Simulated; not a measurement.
# The 1T-ZrS2 bilayer (AA) between two gates, part 3 of 4

Wanted: Fermi level and gate voltage of the 1T-ZrS2 bilayer (AA) as it is charged.

Plane-wave DFT, PBE-D3(BJ), built-in PAW.

So far. Step 6 (Gated layer, added electrons 6×10¹³ per cm²): Against the uncharged case this takes +2.77 V.

## Step 7: Gated layer, added electrons 10×10¹³ per cm²

Input file input.yaml:

```yaml
crystal:
  lattice:
    - [3.6408520221, 0.0, 0.0]
    - [-1.8204260111, 3.1530703426, 0.0]
    - [0.0, 0.0, 47.968657843]
  atoms:
    - { symbol: S, position: [0.6666666667, 0.3333333333, 0.4096424808] }
    - { symbol: Zr, position: [0.0, 0.0, 0.4401171303] }
    - { symbol: S, position: [0.3333333333, 0.6666666667, 0.4705352223] }
    - { symbol: S, position: [0.6666666667, 0.3333333333, 0.5294647777] }
    - { symbol: Zr, position: [0.0, 0.0, 0.5598828697] }
    - { symbol: S, position: [0.3333333333, 0.6666666667, 0.5903575192] }
  periodic: [true, true, false]
  symmetry: { detect: true }
total_charge: -0.114798
kpoints:
  mp_grid: { grid: [48, 48, 1] }
  band_path:
    path: [[0, 0, 0], [0.5, 0, 0], [0.33333333, 0.33333333, 0], [0, 0, 0]]
    npoints: 16
hamiltonian:
  xc: pbe
  dispersion: d3bj
scf:
  occupations: { method: fermi_dirac, width: 0.02585 }
  convergence: { dr2_threshold: 1.0e-10 }
output:
  forces: true
  eigenvalues: true
  write_potential: true
  write_density: true
  volumetric_format: npy
external_charges:
  - { charge: 0, barrier: 10, axis: 3, height: 31.819, sigma: 0.25 }
  - { charge: 0.057399, axis: 3, height: 33.319, sigma: 0.5 }
  - { charge: 0, barrier: 10, axis: 3, height: 16.15, sigma: 0.25 }
  - { charge: 0.057399, axis: 3, height: 14.65, sigma: 0.5 }
```

Launch:

```console
$ dft run input.yaml --threads 4 --pin off --max-ram 16384MiB --backend cpu --events-out ev --progress --plain --runs-dir out
```

Numbers of over 12 decimals in the logs are rounded to 6 here.

Log:

```text
[...]
Crystal: 6 atoms, lattice volume = 550.674 Å³
Basis set: ecut = 420 eV, 10625 PW (Γ), exchange–correlation on 50×50×648 points (8 copies of the dense FFT grid, shifted against one another)
Bands: 31, of which v1, the nominal top of the filled ones, is band 24 counted from 1 (23 counted from 0)
Symmetry: 6 space group operations
k-points: 217 of 2304 (time reversal used)
[...]
--- Band table (eV; the first three rows and the last of 217) ---
  k-point 0: bands = [... 20 lower, -2.8286, -2.8286, -2.7318, -2.7318, -1.0531, -1.0531, -1.0283, -1.0283, ... 3 higher]
  k-point 1: bands = [... 20 lower, -2.8610, -2.8441, -2.7657, -2.7460, -1.0458, -1.0358, -1.0196, -1.0100, ... 3 higher]
  k-point 2: bands = [... 20 lower, -2.9475, -2.8884, -2.8616, -2.7865, -1.0277, -0.9986, -0.9856, -0.9580, ... 3 higher]
  k-point 216: bands = [... 20 lower, -4.5670, -4.5304, -4.5304, -4.1946, -0.3039, -0.2399, 0.3201, 0.3201, ... 3 higher]
[key lines of the parts left out:]
SCF converged after 12 iterations
Free energy (F): -11987.441298 eV
Fermi energy:    -1.624689 eV
```

Elapsed: 2.9 min, on 4 threads of Arm Neoverse V1, shared host; peak memory 2.7 GiB.

Running mean over a fixed 2.5 Å (it still follows the layers) of the planar mean; beyond a gate it holds the 10 eV model barrier. The electron's electrostatic potential energy less the Fermi level by z:

```
z (Å)  electron's electrostatic potential energy less the Fermi level (eV)
    5                                                                 11.6
   10                                                                 11.6
   15                                                                 11.5
   20                                                                -6.82
   25                                                                -1.87
   30                                                                 3.24
   35                                                                 11.6
   40                                                                 11.6
```

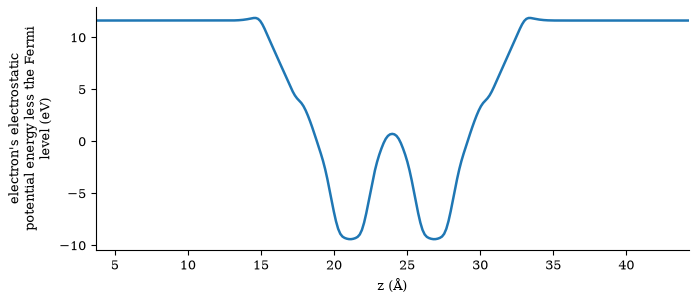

Electron's electrostatic potential energy less the Fermi level against z.

Against the uncharged case this takes +4.25 V.

## Step 8: Gated layer, added electrons -1×10¹³ per cm²

Changes to input.yaml since step 7:

```diff
@@ -14,3 +14,3 @@
   symmetry: { detect: true }
-total_charge: -0.114798
+total_charge: 0.01148
 kpoints:
@@ -34,4 +34,4 @@
   - { charge: 0, barrier: 10, axis: 3, height: 31.819, sigma: 0.25 }
-  - { charge: 0.057399, axis: 3, height: 33.319, sigma: 0.5 }
+  - { charge: -0.00574, axis: 3, height: 33.319, sigma: 0.5 }
   - { charge: 0, barrier: 10, axis: 3, height: 16.15, sigma: 0.25 }
-  - { charge: 0.057399, axis: 3, height: 14.65, sigma: 0.5 }
+  - { charge: -0.00574, axis: 3, height: 14.65, sigma: 0.5 }
```

Log:

```text
[...]
Crystal: 6 atoms, lattice volume = 550.674 Å³
Basis set: ecut = 420 eV, 10625 PW (Γ), exchange–correlation on 50×50×648 points (8 copies of the dense FFT grid, shifted against one another)
Bands: 30, of which v1, the nominal top of the filled ones, is band 24 counted from 1 (23 counted from 0)
Symmetry: 6 space group operations
k-points: 217 of 2304 (time reversal used)
[...]
--- Band table (eV; the first three rows and the last of 217) ---
  k-point 0: bands = [... 20 lower, -6.8306, -6.8306, -6.7340, -6.7340, -5.0893, -5.0893, -5.0646, -5.0646, ... 2 higher]
  k-point 1: bands = [... 20 lower, -6.8620, -6.8464, -6.7681, -6.7483, -5.0816, -5.0718, -5.0555, -5.0460, ... 2 higher]
  k-point 2: bands = [... 20 lower, -6.9398, -6.8913, -6.8638, -6.7896, -5.0626, -5.0331, -5.0210, -4.9932, ... 2 higher]
  k-point 216: bands = [... 20 lower, -8.5471, -8.5285, -8.5285, -8.1941, -4.3381, -4.2743, -3.6972, -3.6972, ... 2 higher]
[key lines of the parts left out:]
SCF converged after 14 iterations
Free energy (F): -11986.950977 eV
Fermi energy:    -6.758394 eV
```

Wall time 3.1 min (4 threads); peak memory 2.7 GiB.

Electronic bands along the path, in eV, zero at the Fermi level:

```
point  band 21  band 22  band 23  band 24  band 25  band 26  band 27  band 28
    Γ    -0.07    -0.07     0.02     0.02     1.67     1.67     1.69     1.69
    M    -1.50    -1.03    -0.88    -0.86     1.04     1.14     3.46     3.47
    K    -1.79    -1.77    -1.77    -1.44     2.42     2.48     3.06     3.06
    Γ    -0.07    -0.07     0.02     0.02     1.67     1.67     1.69     1.69
```

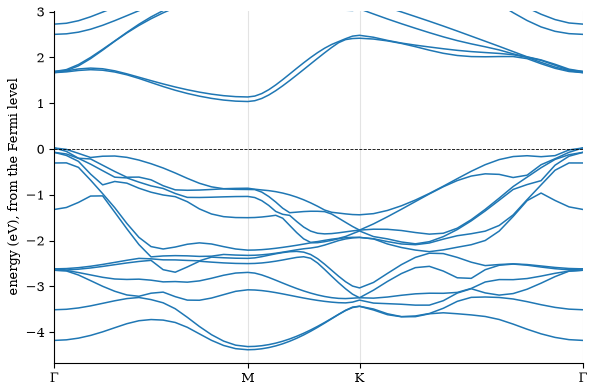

Electronic bands along the path.

Against the uncharged case this takes -0.88 V.

## Step 9: Gated layer, added electrons -3×10¹³ per cm²

Changes to input.yaml since step 8:

```diff
@@ -14,3 +14,3 @@
   symmetry: { detect: true }
-total_charge: 0.01148
+total_charge: 0.03444
 kpoints:
@@ -34,4 +34,4 @@
   - { charge: 0, barrier: 10, axis: 3, height: 31.819, sigma: 0.25 }
-  - { charge: -0.00574, axis: 3, height: 33.319, sigma: 0.5 }
+  - { charge: -0.01722, axis: 3, height: 33.319, sigma: 0.5 }
   - { charge: 0, barrier: 10, axis: 3, height: 16.15, sigma: 0.25 }
-  - { charge: -0.00574, axis: 3, height: 14.65, sigma: 0.5 }
+  - { charge: -0.01722, axis: 3, height: 14.65, sigma: 0.5 }
```

Log:

```text
[...]
Crystal: 6 atoms, lattice volume = 550.674 Å³
Basis set: ecut = 420 eV, 10625 PW (Γ), exchange–correlation on 50×50×648 points (8 copies of the dense FFT grid, shifted against one another)
Bands: 30, of which v1, the nominal top of the filled ones, is band 24 counted from 1 (23 counted from 0)
Symmetry: 6 space group operations
k-points: 217 of 2304 (time reversal used)
[...]
--- Band table (eV; the first three rows and the last of 217) ---
  k-point 0: bands = [... 20 lower, -7.5711, -7.5711, -7.4745, -7.4745, -5.8281, -5.8281, -5.8034, -5.8034, ... 2 higher]
  k-point 1: bands = [... 20 lower, -7.6021, -7.5869, -7.5085, -7.4888, -5.8205, -5.8106, -5.7942, -5.7848, ... 2 higher]
  k-point 2: bands = [... 20 lower, -7.6772, -7.6317, -7.6040, -7.5300, -5.8015, -5.7718, -5.7598, -5.7320, ... 2 higher]
  k-point 216: bands = [... 20 lower, -9.2820, -9.2613, -9.2613, -8.9328, -5.0764, -5.0124, -4.4341, -4.4341, ... 2 higher]
[key lines of the parts left out:]
SCF converged after 13 iterations
Free energy (F): -11986.787769 eV
Fermi energy:    -7.552339 eV
```

Elapsed: 3 min, on 4 threads; peak memory 2.7 GiB; 12 min of CPU time.

The electronic bands at the labelled points (eV, zero at the Fermi level):

```
point  band 21  band 22  band 23  band 24  band 25  band 26  band 27  band 28
    Γ    -0.02    -0.02     0.08     0.08     1.72     1.72     1.75     1.75
    M    -1.43    -0.98    -0.82    -0.80     1.10     1.19     3.51     3.52
    K    -1.73    -1.71    -1.71    -1.38     2.48     2.54     3.12     3.12
    Γ    -0.02    -0.02     0.08     0.08     1.72     1.72     1.75     1.75
```

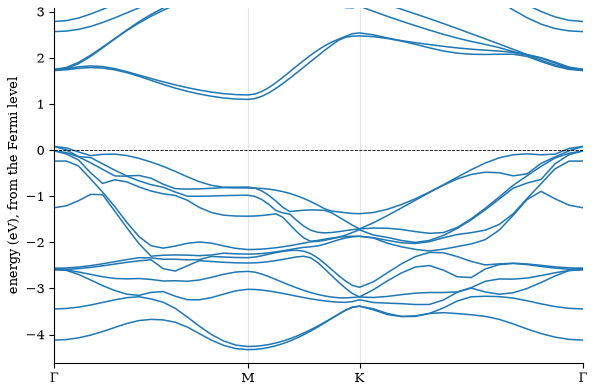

Electronic bands along the path.

Against the uncharged case this takes -1.68 V.

## Step 10: Gated layer, added electrons -6×10¹³ per cm²

input.yaml, the sections that differ from step 9:

```yaml
total_charge: 0.06888
output:
  forces: true
  eigenvalues: true
  dos: { projected: true, e_range: [-3, 3], de: 0.01 }
  write_potential: true
  write_density: true
  volumetric_format: npy
  elf: true
external_charges:
  - { charge: 0, barrier: 10, axis: 3, height: 31.819, sigma: 0.25 }
  - { charge: -0.03444, axis: 3, height: 33.319, sigma: 0.5 }
  - { charge: 0, barrier: 10, axis: 3, height: 16.15, sigma: 0.25 }
  - { charge: -0.03444, axis: 3, height: 14.65, sigma: 0.5 }
# crystal, kpoints, hamiltonian, scf: as in step 9
```

Log:

```text
[...]
Crystal: 6 atoms, lattice volume = 550.674 Å³
Basis set: ecut = 420 eV, 10625 PW (Γ), exchange–correlation on 50×50×648 points (8 copies of the dense FFT grid, shifted against one another)
Bands: 30, of which v1, the nominal top of the filled ones, is band 24 counted from 1 (23 counted from 0)
Symmetry: 6 space group operations
k-points: 217 of 2304 (time reversal used)
[...]
--- Band table (eV; the first three rows and the last of 217) ---
  k-point 0: bands = [... 20 lower, -8.6813, -8.6813, -8.5847, -8.5847, -6.9363, -6.9363, -6.9115, -6.9115, ... 2 higher]
  k-point 1: bands = [... 20 lower, -8.7118, -8.6971, -8.6187, -8.5990, -6.9286, -6.9188, -6.9023, -6.8930, ... 2 higher]
  k-point 2: bands = [... 20 lower, -8.7829, -8.7419, -8.7137, -8.6402, -6.9096, -6.8798, -6.8681, -6.8401, ... 2 higher]
  k-point 216: bands = [... 20 lower, -10.3839, -10.3590, -10.3590, -10.0400, -6.1840, -6.1197, -5.5399, -5.5399, ... 2 higher]
[key lines of the parts left out:]
SCF converged after 12 iterations
Free energy (F): -11986.511901 eV
Fermi energy:    -8.692550 eV
```

Wall time 3 min (4 threads); peak memory 2.7 GiB.

Against the uncharged case this takes -2.82 V.

## Step 11: Gated layer, added electrons -10×10¹³ per cm²

Changes to input.yaml since step 10:

```diff
@@ -14,3 +14,3 @@
   symmetry: { detect: true }
-total_charge: 0.06888
+total_charge: 0.114798
 kpoints:
@@ -36,4 +36,4 @@
   - { charge: 0, barrier: 10, axis: 3, height: 31.819, sigma: 0.25 }
-  - { charge: -0.03444, axis: 3, height: 33.319, sigma: 0.5 }
+  - { charge: -0.057399, axis: 3, height: 33.319, sigma: 0.5 }
   - { charge: 0, barrier: 10, axis: 3, height: 16.15, sigma: 0.25 }
-  - { charge: -0.03444, axis: 3, height: 14.65, sigma: 0.5 }
+  - { charge: -0.057399, axis: 3, height: 14.65, sigma: 0.5 }
```

Log:

```text
[...]
Crystal: 6 atoms, lattice volume = 550.674 Å³
Basis set: ecut = 420 eV, 10625 PW (Γ), exchange–correlation on 50×50×648 points (8 copies of the dense FFT grid, shifted against one another)
Bands: 30, of which v1, the nominal top of the filled ones, is band 24 counted from 1 (23 counted from 0)
Symmetry: 6 space group operations
k-points: 217 of 2304 (time reversal used)
[...]
k-point 0: bands = [... 20 lower, -10.1653, -10.1653, -10.0687, -10.0687, -8.4177, -8.4177, -8.3929, -8.3929, ... 2 higher]
  k-point 1: bands = [... 20 lower, -10.1949, -10.1810, -10.1025, -10.0830, -8.4101, -8.4003, -8.3837, -8.3744, ... 2 higher]
  k-point 2: bands = [... 20 lower, -10.2606, -10.2257, -10.1969, -10.1240, -8.3911, -8.3611, -8.3496, -8.3216, ... 2 higher]
  k-point 216: bands = [... 20 lower, -11.8565, -11.8236, -11.8236, -11.5195, -7.6651, -7.6003, -7.0189, -7.0189, ... 2 higher]
[key lines of the parts left out:]
SCF converged after 14 iterations
Free energy (F): -11986.087686 eV
Fermi energy:    -10.191725 eV
```

Wall time 3.2 min (4 threads); peak memory 2.7 GiB.

The density of states has structure finer than the step of the table below, so its rows give means over 0.25 eV, whole bins alone (the curve runs from -3 to 1.99 eV). Peaks (eV: height): -2.740: 11.5, -2.370: 16.5, -2.320: 14.5, -2.230: 12.6, -2.110: 11.7, -1.950: 12.3, -0.020: 9.79.

The density of states by energy, zero at the Fermi level; means over each step:

```
energy (eV)  density of states (states/eV a cell)
      -2.75                                  5.44
      -2.50                                  7.25
      -2.25                                  10.5
      -2.00                                  9.00
      -1.75                                  6.03
      -1.50                                  2.81
      -1.25                                  6.23
      -1.00                                  6.46
      -0.75                                  6.28
      -0.50                                  4.34
      -0.25                                  2.12
       0.00                                  2.05
       0.25                               0.00305
       0.50                                     0
       0.75                                     0
       1.00                                     0
       1.25                                  1.55
       1.50                                  2.75
       1.75                                  4.14
```

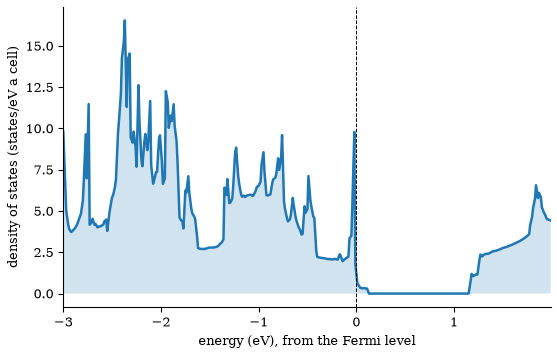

Density of states, plotted against energy.

Against the uncharged case this takes -4.32 V.

## Step 12: The series together

This step: plane-wave DFT, PBE-D3(BJ), built-in PAW; charging by gates.

The potential behind each gate is read from every run and counted from the uncharged case.

Voltage on the gate against the layer's Fermi level, from the uncharged case, mean of the two gates. Gate voltage against added electrons:

```
added electrons (10¹³ per cm²)  gate voltage (V)
                        -10.00             -4.32
                         -6.00             -2.82
                         -3.00             -1.68
                         -1.00            -0.884
                          0.00                 0
                          1.00             0.869
                          3.00              1.64
                          6.00              2.77
                         10.00              4.25
```

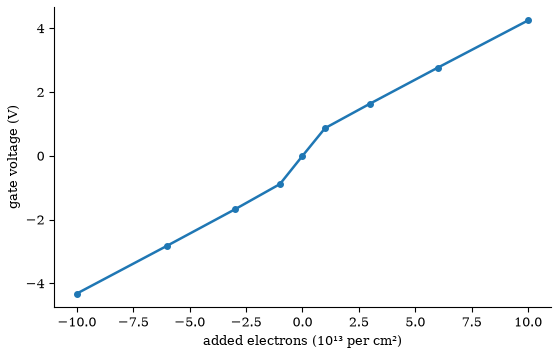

Gate voltage against added electrons.

Charge step over voltage step between neighbouring densities. Table of total capacitance by added electrons:

```
added electrons (10¹³ per cm²)  total capacitance (µF/cm²)
                         -8.00                        4.27
                         -4.50                        4.22
                         -2.00                        4.04
                         -0.50                        1.81
                          0.50                        1.84
                          2.00                        4.16
                          4.50                        4.26
                          8.00                        4.33
```

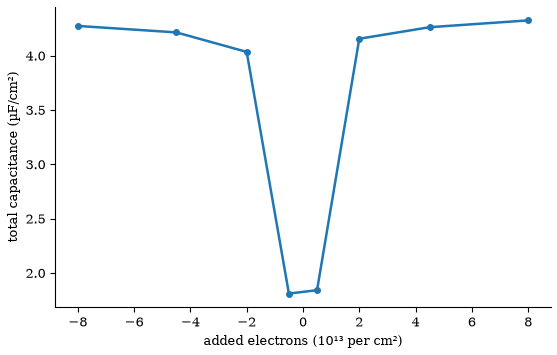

Total capacitance against added electrons.

By hand: 10¹³ electrons per cm² are 0.001 e/Å², which by Gauss's law end a field of 0.181 V/Å. At 10×10¹³ holes per cm², shared by two gates, the field towards a gate is 0.905 V/Å, which over the 5 Å from the outer atoms would drop 4.52 V; the run needs 4.32 V.

[end of part 3 of 4]

[Logs are printed without paths, hosts, clocks, repeated set-up lines and the standing remarks that a program may print on its own settings, such as how far it seeks lower states.]

[Hosts, paths, dates, database ids (printed as entryN), source tags and the programs' standing remarks are cut or masked in the printed files.]

[Maps of the electrostatic potential energy from the program leave out the sawtooth potential of an applied field or a dipole correction, so their vacuum need not be flat; planar profiles and work functions include it.]
